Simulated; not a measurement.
# YW2: one candidate structure, part 2 of 2

Where does YW2 go from the start given, rutile type (P4_2/mnm, No. 136)?

DFT r2SCAN, scalar-relativistic, plane waves, PAW. Earlier steps stand in the parts before.

### Step 4. Relaxing cell and atoms

Contents of input.yaml:

```yaml
crystal:
  lattice:
    - [5.2689355889, 0.0, 0.0]
    - [0.0, 5.2689355889, 0.0]
    - [0.0, 0.0, 5.6070905475]
  atoms:
    - { symbol: "Y", position: [0.0, 0.0, 0.0] }
    - { symbol: "Y", position: [0.5, 0.5, 0.5] }
    - { symbol: W, position: [0.3564289393, 0.3564289393, 0.0] }
    - { symbol: W, position: [0.1435710607, 0.8564289393, 0.5] }
    - { symbol: W, position: [0.6435710607, 0.6435710607, 0.0] }
    - { symbol: W, position: [0.8564289393, 0.1435710607, 0.5] }
basis:
  ecutwfc: 500
kpoints:
  mp_grid: { grid: [8, 8, 8] }
hamiltonian:
  xc: r2scan
scf:
  occupations: { method: gaussian, width: 0.1 }
output:
  forces: true
  stress: true
  eigenvalues: true
  write_density: true
  write_potential: true
  elf: true
  volumetric_format: npy
relax:
  adjacent_minimum: "off"
  f_tol: 0.01
  max_steps: 80
  cell: { stress_tol: 0.05 }
```

On the command line:

```
$ dft run input.yaml --threads 1 --pin off --max-ram 2560MiB --backend cpu --events-out ev --progress --plain --runs-dir out
```

The program printed:

```text
Warning: RAYON_NUM_THREADS=1 ignored (pool sized by the plan → 1); use --threads N
Engine: dft, x86_64-unknown-linux-gnu
Pseudopotentials: kind: paw
Pseudopotential: Y, paw, valence charge 11, recommended cutoff 500 eV (meta_gga), Y.paw
Pseudopotential: W, paw, valence charge 14, recommended cutoff 500 eV (meta_gga), W.paw
Functional definition: r2SCAN
  parameter k0 = 0.174
  parameter k1 = 0.065
  parameter a1 = 4.9479
  exchange = r2scan_x(k0 = k0, k1 = k1, a1 = a1)
  correlation = r2scan_c
Crystal: 6 atoms, lattice volume = 155.662 Å³
Basis set: ecut = 500 eV, 3921 PW (Γ), exchange–correlation on 160×160×180 points (64 copies of the dense FFT grid, shifted against one another)
Bands: 47, of which v1, the nominal top of the filled ones, is band 39 counted from 1 (38 counted from 0)
Symmetry: 16 space group operations
Space group: P42/mnm (ITA 136), of the structure as read, at distance tolerance 5.4e-5 Å
k-points: 75 of 512
Non-local potential: Y, projectors of the file, l = 0: 3, l = 1: 2, l = 2: 2, l = 3: 1
Non-local potential: W, projectors of the file, l = 0: 3, l = 1: 2, l = 2: 2, l = 3: 1
PAW form: soft (Blöchl's): semilocal exchange-correlation on the pseudo side does not see the compensation charge
PAW frozen core: Y, regenerated for the run's functional (the file was generated under x = pbe(κ = 0.804, μ = 0.2195149727645171), c = pbe(β = 0.06672455060314922))
PAW frozen core: W, regenerated for the run's functional (the file was generated under x = pbe(κ = 0.804, μ = 0.2195149727645171), c = pbe(β = 0.06672455060314922))
PAW one-centre angular grid: Y, 590 points (default); XC on 160 Gauss nodes
PAW one-centre angular grid: W, 590 points (default); XC on 160 Gauss nodes
Initial density: superposition of atomic densities (neutral atoms: chi_scale 0, normalization atom), corrected by the library's trained network
Initial wavefunctions: pseudopotential atomic-orbital guess
Functional: x = r2scan, c = r2scan; τ floored in thin density (d = 2e-4 eV/Å³)
SCF iter   1: F=—  HF=-49294.251440 eV  |F-HF|=—  |Δ(HF+E_count)|=         —  Δρ=1.42e-2  dr2=3.47e-1  dr2_τ=2.02e-1  ethr=1.77e-3  ⟨swp⟩=6.0  Hψ=13335  notcnv=0
preconditioner: auto → Kerker (q_TF=auto, 2.432 Å⁻¹)  [metal: Δε(μ)=0.009 eV  Ē_g=3.623 eV  σ=0.100 eV  W_gap=0.05  n_scr=32 (ndim 8)  ℏωp=16.3 eV  f_vac=0.000  D(μ)=5.02/eV (n_scr^D=32)]
SCF iter   2: F=—  HF=-49294.519752 eV  |F-HF|=—  |Δ(HF+E_count)|=   2.68e-1  Δρ=8.81e-3  dr2=1.27e-1  dr2_τ=3.75e-3  ethr=4.45e-4  ⟨swp⟩=2.1  Hψ=5659  notcnv=0  defer=142
SCF iter   3: F=—  HF=-49294.529377 eV  |F-HF|=—  |Δ(HF+E_count)|=   9.63e-3  Δρ=1.95e-3  dr2=7.77e-3  dr2_τ=9.54e-4  ethr=1.63e-4  ⟨swp⟩=2.0  Hψ=5085  notcnv=0  defer=142
SCF iter   4: F=—  HF=-49294.531931 eV  |F-HF|=—  |Δ(HF+E_count)|=   2.55e-3  Δρ=7.68e-4  dr2=1.66e-3  dr2_τ=4.78e-5  ethr=9.96e-6  ⟨swp⟩=2.2  Hψ=4308  notcnv=0  defer=142
SCF iter   5: F=—  HF=-49294.532226 eV  |F-HF|=—  |Δ(HF+E_count)|=   2.96e-4  Δρ=1.71e-4  dr2=7.06e-5  dr2_τ=2.81e-6  ethr=2.13e-6  ⟨swp⟩=2.0  Hψ=4526  notcnv=0  defer=142
SCF iter   6: F=—  HF=-49294.532101 eV  |F-HF|=—  |Δ(HF+E_count)|=   1.26e-4  Δρ=5.20e-5  dr2=6.55e-6  dr2_τ=1.47e-7  ethr=9.05e-8  ⟨swp⟩=2.0  Hψ=4682  notcnv=0  defer=142
SCF iter   7: F=—  HF=-49294.532106 eV  |F-HF|=—  |Δ(HF+E_count)|=   5.12e-6  Δρ=1.61e-5  dr2=4.64e-7  dr2_τ=1.80e-8  ethr=8.40e-9  ⟨swp⟩=2.0  Hψ=4533  notcnv=0  defer=142
SCF iter   8: F=-49294.532106 eV  HF=-49294.532106 eV  |F-HF|=3.05e-8  |Δ(HF+E_count)|=   4.84e-7  Δρ=5.11e-6  dr2=7.93e-8  dr2_τ=5.46e-9  ethr=1.28e-10  ⟨swp⟩=15.5  Hψ=25194  notcnv=0
SCF 1 converged in 8 iterations: F = -49294.532106 eV  dr2 = 7.93e-8
relax step   1: F+E_penalty+E_count = -49294.53210638 eV  Δ(F+E_penalty+E_count) = +0.000e0 eV  max|allowed force component| = 2.824e-2 eV/Å  Δτ_max = 0.0000 Å  P = -0.390 GPa  Ω = 155.662 Å³  (8 SCF iters, dr2 threshold 1.00e-7 eV, accepted)
Crystal: 6 atoms, lattice volume = 153.062 Å³
Basis set: ecut = 500 eV, 3897 PW (Γ), exchange–correlation on 160×160×180 points (64 copies of the dense FFT grid, shifted against one another)
Initial density: handed on by an earlier stage of this run
Initial wavefunctions: those handed on with the density
iter 1 solved again at ethr=6.96e-6 eV; its pass at ethr=3.10e-3 eV (dr2=5.43e-3 eV) is discarded
SCF iter   1: F=—  HF=-49294.492319 eV  |F-HF|=—  |Δ(HF+E_count)|=         —  Δρ=1.46e-3  dr2=6.36e-3  dr2_τ=3.23e-2  ethr=6.96e-6  ⟨swp⟩=1.9  Hψ=15604  notcnv=0
preconditioner: auto → Kerker (q_TF=auto, 2.438 Å⁻¹)  [metal: Δε(μ)=0.005 eV  Ē_g=3.686 eV  σ=0.100 eV  W_gap=0.03  n_scr=32 (ndim 8)  ℏωp=16.4 eV  f_vac=0.000  D(μ)=5.25/eV (n_scr^D=32)]
SCF iter   2: F=—  HF=-49294.530660 eV  |F-HF|=—  |Δ(HF+E_count)|=   3.83e-2  Δρ=8.43e-4  dr2=2.07e-3  dr2_τ=1.30e-4  ethr=6.96e-6  ⟨swp⟩=2.0  Hψ=6164  notcnv=0
SCF iter   3: F=—  HF=-49294.530379 eV  |F-HF|=—  |Δ(HF+E_count)|=   2.80e-4  Δρ=3.27e-4  dr2=3.62e-4  dr2_τ=5.37e-5  ethr=2.65e-6  ⟨swp⟩=2.0  Hψ=4593  notcnv=0
SCF iter   4: F=—  HF=-49294.530191 eV  |F-HF|=—  |Δ(HF+E_count)|=   1.88e-4  Δρ=1.10e-4  dr2=1.79e-5  dr2_τ=1.50e-6  ethr=4.64e-7  ⟨swp⟩=2.0  Hψ=4662  notcnv=0
SCF iter   5: F=—  HF=-49294.530199 eV  |F-HF|=—  |Δ(HF+E_count)|=   8.02e-6  Δρ=3.54e-5  dr2=2.72e-6  dr2_τ=3.29e-7  ethr=2.29e-8  ⟨swp⟩=2.0  Hψ=4875  notcnv=0
SCF iter   6: F=-49294.530200 eV  HF=-49294.530200 eV  |F-HF|=1.62e-7  |Δ(HF+E_count)|=   8.74e-7  Δρ=1.02e-5  dr2=1.83e-7  dr2_τ=1.28e-8  ethr=7.37e-10  ⟨swp⟩=11.9  Hψ=25790  notcnv=0
the search or the solves at the SCF's close seem to have found levels that the self-consistency loop had missed (the run counts 1). By its estimate they hold under 1e-12 electrons; where the run keeps them, the occupations were computed again with them
SCF 2 converged in 6 iterations: F = -49294.530200 eV  dr2 = 1.83e-7
relax step   2: F+E_penalty+E_count = -49294.53020047 eV  Δ(F+E_penalty+E_count) = +1.906e-3 eV  max|allowed force component| = 6.938e-2 eV/Å  Δτ_max = 0.0043 Å  P = +0.764 GPa  Ω = 153.062 Å³  energy of the carried Pulay correction = +8.467e-4 eV  (6 SCF iters, dr2 threshold 5.75e-7 eV, rejected (line search))
Crystal: 6 atoms, lattice volume = 154.619 Å³
Basis set: ecut = 500 eV, 3913 PW (Γ), exchange–correlation on 160×160×180 points (64 copies of the dense FFT grid, shifted against one another)
iter 1 solved again at ethr=2.64e-6 eV; its pass at ethr=3.10e-3 eV (dr2=2.06e-3 eV) is discarded
SCF iter   1: F=—  HF=-49294.520861 eV  |F-HF|=—  |Δ(HF+E_count)|=         —  Δρ=9.52e-4  dr2=2.56e-3  dr2_τ=1.06e-2  ethr=2.64e-6  ⟨swp⟩=2.0  Hψ=15782  notcnv=0
preconditioner: auto → Kerker (q_TF=auto, 2.434 Å⁻¹)  [metal: Δε(μ)=0.022 eV  Ē_g=3.655 eV  σ=0.100 eV  W_gap=0.13  n_scr=32 (ndim 8)  ℏωp=16.4 eV  f_vac=0.000  D(μ)=5.61/eV (n_scr^D=40)]
SCF iter   2: F=—  HF=-49294.534435 eV  |F-HF|=—  |Δ(HF+E_count)|=   1.36e-2  Δρ=5.43e-4  dr2=9.16e-4  dr2_τ=3.93e-5  ethr=2.64e-6  ⟨swp⟩=2.0  Hψ=6164  notcnv=0
SCF iter   3: F=—  HF=-49294.534289 eV  |F-HF|=—  |Δ(HF+E_count)|=   1.46e-4  Δρ=2.02e-4  dr2=1.35e-4  dr2_τ=3.13e-5  ethr=1.17e-6  ⟨swp⟩=2.0  Hψ=4641  notcnv=0
SCF iter   4: F=—  HF=-49294.534274 eV  |F-HF|=—  |Δ(HF+E_count)|=   1.41e-5  Δρ=8.28e-5  dr2=1.11e-5  dr2_τ=1.17e-6  ethr=1.73e-7  ⟨swp⟩=2.0  Hψ=4664  notcnv=0
SCF iter   5: F=—  HF=-49294.534280 eV  |F-HF|=—  |Δ(HF+E_count)|=   6.11e-6  Δρ=3.70e-5  dr2=2.62e-6  dr2_τ=2.76e-7  ethr=1.42e-8  ⟨swp⟩=2.1  Hψ=4791  notcnv=0
SCF iter   6: F=—  HF=-49294.534117 eV  |F-HF|=—  |Δ(HF+E_count)|=   1.63e-4  Δρ=8.89e-6  dr2=1.47e-7  dr2_τ=9.28e-9  ethr=3.36e-9  ⟨swp⟩=2.0  Hψ=4657  notcnv=0
SCF iter   7: F=—  HF=-49294.534117 eV  |F-HF|=—  |Δ(HF+E_count)|=   1.25e-7  Δρ=1.93e-6  dr2=5.85e-9  dr2_τ=2.14e-10  ethr=1.88e-10  ⟨swp⟩=2.9  Hψ=6445  notcnv=0
SCF iter   8: F=—  HF=-49294.534117 eV  |F-HF|=—  |Δ(HF+E_count)|=   1.16e-8  Δρ=5.67e-7  dr2=4.85e-10  dr2_τ=2.52e-11  ethr=7.50e-12  ⟨swp⟩=2.5  Hψ=5778  notcnv=0
SCF iter   9: F=-49294.534117 eV  HF=-49294.534117 eV  |F-HF|=2.18e-11  |Δ(HF+E_count)|=  6.11e-10  Δρ=1.50e-7  dr2=3.59e-11  dr2_τ=4.76e-12  ethr=1.00e-12  ⟨swp⟩=7.2  Hψ=17470  notcnv=0
the search or the solves at the SCF's close seem to have found levels that the self-consistency loop had missed (the run counts 1). By its estimate they hold under 1e-12 electrons; where the run keeps them, the occupations were computed again with them
SCF 3 converged in 9 iterations: F = -49294.534117 eV  dr2 = 3.59e-11
relax step   3: F+E_penalty+E_count = -49294.53411725 eV  Δ(F+E_penalty+E_count) = -2.011e-3 eV  max|allowed force component| = 1.385e-2 eV/Å  Δτ_max = 0.0027 Å  P = -0.022 GPa  Ω = 154.619 Å³  energy of the carried Pulay correction = +3.381e-4 eV  (9 SCF iters, accepted)
[... 9 lines left out ...]
relax step   4: F+E_penalty+E_count = -49294.53425287 eV  Δ(F+E_penalty+E_count) = -1.356e-4 eV  max|allowed force component| = 2.335e-3 eV/Å  Δτ_max = 0.0008 Å  P = -0.004 GPa  Ω = 154.489 Å³  energy of the carried Pulay correction = +3.804e-4 eV  (5 SCF iters, dr2 threshold 1.57e-8 eV, accepted)
[... 9 lines left out ...]
relax step   5: F+E_penalty+E_count = -49294.53429807 eV  Δ(F+E_penalty+E_count) = -4.520e-5 eV  max|allowed force component| = 4.122e-4 eV/Å  Δτ_max = 0.0004 Å  P = +0.001 GPa  Ω = 154.443 Å³  energy of the carried Pulay correction = +3.953e-4 eV  (5 SCF iters, dr2 threshold 1.10e-8 eV, accepted)
Initial wavefunctions: pseudopotential atomic-orbital guess (no wavefunctions were taken with the density)
iter 1 solved again at ethr=5.33e-8 eV; its pass at ethr=3.10e-3 eV (dr2=4.15e-5 eV) is discarded
SCF iter   1: F=—  HF=-49294.534080 eV  |F-HF|=—  |Δ(HF+E_count)|=         —  Δρ=1.82e-5  dr2=5.99e-8  dr2_τ=6.57e-7  ethr=5.33e-8  ⟨swp⟩=3.9  Hψ=23186  notcnv=0
preconditioner: auto → Kerker (q_TF=auto, 2.435 Å⁻¹)  [metal: Δε(μ)=0.028 eV  Ē_g=3.660 eV  σ=0.100 eV  W_gap=0.16  n_scr=32 (ndim 8)  ℏωp=16.4 eV  f_vac=0.000  D(μ)=5.59/eV (n_scr^D=40)]
SCF iter   2: F=—  HF=-49294.533920 eV  |F-HF|=—  |Δ(HF+E_count)|=   1.60e-4  Δρ=9.63e-6  dr2=1.73e-8  dr2_τ=2.00e-8  ethr=7.68e-11  ⟨swp⟩=2.9  Hψ=6699  notcnv=0
SCF iter   3: F=—  HF=-49294.533920 eV  |F-HF|=—  |Δ(HF+E_count)|=   2.42e-8  Δρ=5.34e-7  dr2=4.12e-10  dr2_τ=1.54e-10  ethr=2.21e-11  ⟨swp⟩=3.0  Hψ=6337  notcnv=0
SCF iter   4: F=—  HF=-49294.533920 eV  |F-HF|=—  |Δ(HF+E_count)|=  3.35e-10  Δρ=2.45e-7  dr2=1.06e-10  dr2_τ=6.44e-12  ethr=1.00e-12  ⟨swp⟩=8.2  Hψ=17205  notcnv=0
SCF iter   5: F=-49294.533920 eV  HF=-49294.533920 eV  |F-HF|=2.18e-11  |Δ(HF+E_count)|=  5.09e-11  Δρ=7.43e-8  dr2=1.15e-11  dr2_τ=2.32e-12  ethr=1.00e-12  ⟨swp⟩=6.0  Hψ=15336  notcnv=0
SCF 6 converged in 5 iterations: F = -49294.533920 eV  dr2 = 1.15e-11
relax step   6: F+E_penalty+E_count = -49294.53391991 eV  Δ(F+E_penalty+E_count) = +3.782e-4 eV  max|allowed force component| = 3.982e-4 eV/Å  Δτ_max = 0.0000 Å  P = -0.001 GPa  Ω = 154.443 Å³  stress off target by 5.94e-3 GPa  SCF on the basis re-selected at this cell (its energy is not comparable with the rows above)  (5 SCF iters)
basis re-selected at this cell: Δ(F+E_penalty+E_count) = +3.782e-4 eV, ΔP = -0.001 GPa vs the last step (what re-selecting the basis moved, of the pressure what is left beyond the Pulay correction that the steps carried, after the strain that the cell walked since its last selection, with what the two solves' SCF thresholds leave and, on support functions, any second-order correction that the steps lacked; it is no measure of the basis error at this ecutwfc). This SCF's stress stands 5.94e-3 GPa from its target on what of the cell is left free (relax.cell.stress_tol is 5.00e-2 GPa) and its largest allowed force component is 3.98e-4 eV/Å (relax.f_tol is 1.00e-2 eV/Å): within both
SCF converged after 5 iterations
Free energy (F): -49294.533920 eV
Harris-Foulkes:  -49294.533920 eV  (|F-HF|=2.18e-11)
Internal energy: -49294.505946 eV  (E = F + TS)
E sigma→0 (E₀):  -49294.519933 eV
Entropy (-TS):   -0.027974 eV (-4.662 meV/atom)
Fermi energy:    12.250687 eV
--- Per-component energies (eV) ---
  E_band       = -1117.900174
  E_kinetic    = 2410.015721
  E_local      = -5790.066821  (includes V_loc(G=0)·N_el)
  E_nonlocal   = 127.916603
  E_hartree    = 2082.155033
  E_xc         = -1320.809781
  E_vxc        = -1470.170193  (∫ρ·V_xc dr)
  E_paw        = -40062.150492  (= ΣΔE_a)
  E_vpaw       = -639.107727  (= ΣTr[D̂ρ^β])
  E_aug_tail   = -0.000195  (compensation charges beyond the density's cutoff)
  E_vtau       = 79.202242  (kinetic-family band-sum trace: ∫τ·v_τ [+ j·A + Jᵃ·Aᵃ] dr)
  E_ewald      = -6738.906311
  E_core_change = -2.659702  (= ΣΔE_core)
  E_smearing   = -0.027974  (= −TS)
  E_closure    = 0.000000  (closes the sum)
  Σ components = -49294.533920   (vs F -49294.533920, Δ=0.00e0)
--- Forces (eV/Å), atoms counted from 1 ---
  atom   1  Y     -0.00000000    -0.00000000     0.00000000
  atom   2  Y      0.00000000    -0.00000000    -0.00000000
  atom   3  W     -0.00039819    -0.00039819     0.00000000
  atom   4  W      0.00039819    -0.00039819     0.00000000
  atom   5  W      0.00039819     0.00039819    -0.00000000
  atom   6  W     -0.00039819     0.00039819    -0.00000000
  max |Σ_I F_I| component: 5.20e-18 eV/Å
--- Stress (GPa, compression-positive) ---
       -0.003839      -0.000000       0.000000
       -0.000000      -0.003839       0.000000
        0.000000       0.000000       0.005940
  P = ⅓ Tr σ = -0.0006 GPa (-0.006 kbar)
--- Band table (eV; the first three rows and the last of 75) ---
  k-point 0: bands = ["-63.6768", "-63.6758", "-63.2101", "-63.2101", "-31.3457", "-31.3194", "-28.9708", "-28.9457", "-27.3141", "-27.3141", "-27.2272", "-27.1951", "-26.8749", "-26.8632", "-26.7361", "-26.7361", "-25.8715", "-25.8715", "-11.0677", "-11.0677", "-10.6396", "-10.6396", "-10.6164", "-10.6039", "5.9854", "8.2655", "8.8780", "9.1051", "9.1650", "9.1650", "9.8698", "9.9675", "10.2859", "10.4773", "10.5036", "10.5036", "10.7179", "11.8558", "12.2915", "12.7253", "12.7420", "12.7420", "14.0635", "14.0635", "14.3927", "14.5557", "14.5557"]
  k-point 1: bands = ["-63.6768", "-63.6758", "-63.2101", "-63.2101", "-31.3454", "-31.3211", "-28.9702", "-28.9470", "-27.3141", "-27.3141", "-27.2240", "-27.1944", "-26.8745", "-26.8637", "-26.7361", "-26.7361", "-25.8716", "-25.8716", "-11.0678", "-11.0678", "-10.6382", "-10.6382", "-10.6216", "-10.6100", "6.0991", "8.2298", "8.8891", "9.0058", "9.1457", "9.1457", "9.5381", "9.9150", "10.3022", "10.5813", "10.5813", "10.8589", "10.8621", "11.5585", "12.4593", "12.4593", "12.6324", "12.6987", "13.8638", "13.8638", "14.3862", "14.5640", "14.5640"]
  k-point 2: bands = ["-63.6767", "-63.6759", "-63.2101", "-63.2101", "-31.3441", "-31.3256", "-28.9684", "-28.9507", "-27.3141", "-27.3141", "-27.2157", "-27.1931", "-26.8732", "-26.8649", "-26.7363", "-26.7363", "-25.8716", "-25.8716", "-11.0681", "-11.0681", "-10.6348", "-10.6348", "-10.6339", "-10.6249", "6.4220", "8.0992", "8.8213", "8.9314", "9.1021", "9.1078", "9.1078", "9.8757", "10.3558", "10.7508", "10.7508", "11.0290", "11.1311", "11.1782", "12.0492", "12.0492", "13.1300", "13.1649", "13.4122", "13.4122", "14.3461", "14.5332", "14.5332"]
  k-point 74: bands = ["-63.6761", "-63.6761", "-63.2103", "-63.2103", "-31.3380", "-31.3380", "-28.9584", "-28.9584", "-27.3251", "-27.3251", "-27.1968", "-27.1968", "-26.8580", "-26.8580", "-26.7374", "-26.7374", "-25.8730", "-25.8730", "-11.0727", "-11.0727", "-10.6479", "-10.6479", "-10.6312", "-10.6312", "8.0777", "8.0777", "8.7121", "8.7121", "9.2540", "9.2540", "9.3600", "9.3600", "10.6627", "10.6627", "10.6694", "10.6694", "11.5355", "11.5355", "12.0437", "12.0437", "12.4905", "12.4905", "13.0827", "13.0827", "14.4486", "14.4486", "14.4729"]
--- Relaxed structure (5 steps of the walk, 4 accepted, 1 SCFs on fresh bases) ---
  F+E_penalty+E_count = -49294.53391991 eV   max|allowed force component| = 3.982e-4 eV/Å   (the final SCF, on the basis selected at the relaxed cell)
  cell:  # Å, volume = 154.4431 Å³
    - [5.254584854171206, 1.0611044090351066e-34, 0.0]
    - [1.0611044090351066e-34, 5.254584854171206, 0.0]
    - [0.0, 0.0, 5.59360355896203]
  atoms:
    - { symbol: Y, position: [1.0288626176884564e-20, 1.6905551116540744e-34, 0.0] }
    - { symbol: Y, position: [0.49999999999999994, 0.49999999999999994, 0.5] }
    - { symbol: W, position: [0.3559151258398588, 0.3559151258398588, 0.0] }
    - { symbol: W, position: [0.1440848741601413, 0.8559151258398586, 0.5] }
    - { symbol: W, position: [0.6440848741601413, 0.6440848741601413, 0.0] }
    - { symbol: W, position: [0.8559151258398586, 0.1440848741601413, 0.5] }
```

Run time: 3 min. Hardware: 1 thread of Intel Xeon 6975P-C (Granite Rapids), shared host; peak memory 1 GiB.

Relaxation path:

```
step  E - E(step 1) (eV/cell)  largest force component (eV/Å)  pressure (GPa)  volume (Å³)
   1                   0.0000                          0.0282           -0.39       155.66
   2                   0.0019                          0.0694            0.76       153.06
   3                  -0.0020                          0.0138           -0.02       154.62
   4                  -0.0021                          0.0023            0.00       154.49
   5                  -0.0022                          0.0004            0.00       154.44
   6                  -0.0018                          0.0004            0.00       154.44
```

Step 1 is the start. Step 6 repeats the geometry before it on a plane-wave basis chosen anew for that cell, so its energy need not be comparable with the rows above. Step 2 was tried and not accepted.

|  | before | after | change |
| --- | --- | --- | --- |
| a (Å) | 5.269 | 5.255 | -0.3 % |
| b (Å) | 5.269 | 5.255 | -0.3 % |
| c (Å) | 5.607 | 5.594 | -0.2 % |
| volume (Å³/atom) | 25.94 | 25.74 | -0.8 % |
| shortest distance (Å) | 2.140 | 2.141 | +0.1 % |
| space group (0.01 Å) | P4_2/mnm | P4_2/mnm | same |

Forces and stress were held to the start's 16 operations: a distortion of lower symmetry was not tested.

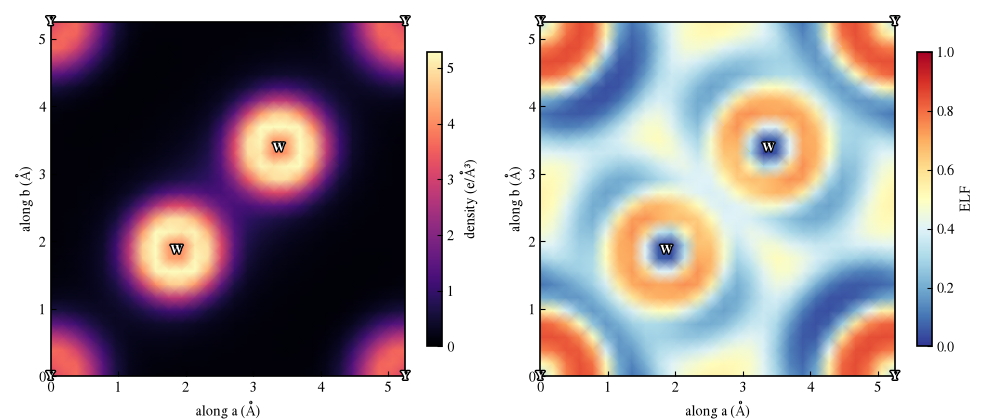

Density (left) and ELF (right) in a lattice plane of the grid's cell (edges 5.25 and 5.25 Å, at 0.000 of the third edge), which holds Y and W. Only atoms in the plane are labelled. Both are smooth fields of the valence electrons: close to the nuclei they are not physical.

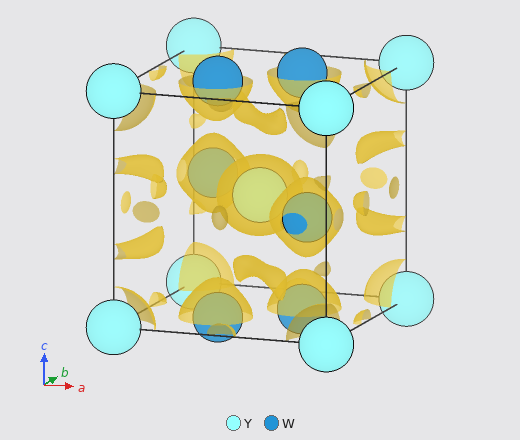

Surface of ELF = 0.51, drawn in one cell.

Maxima of ELF outside the ion cores: 0.57 between the atoms, 1.6 Å from W.

### Step 5. Results

The summary covers parts 1 to 2. Changes of volume or cell count from the first structure of part 1.

```
       quantity                                                                      value
           cell  a = 5.255 Å, b = 5.255 Å, c = 5.594 Å, α = 90.00°, β = 90.00°, γ = 90.00°
    space group                                                         P4_2/mnm (No. 136)
         volume                                                              25.74 Å³/atom
gap on the mesh                                                               none (metal)
```

The space group stayed P4_2/mnm, and from the first guess the volume went from 20.81 to 25.74 Å³/atom. The runs treat W without spin-orbit coupling.
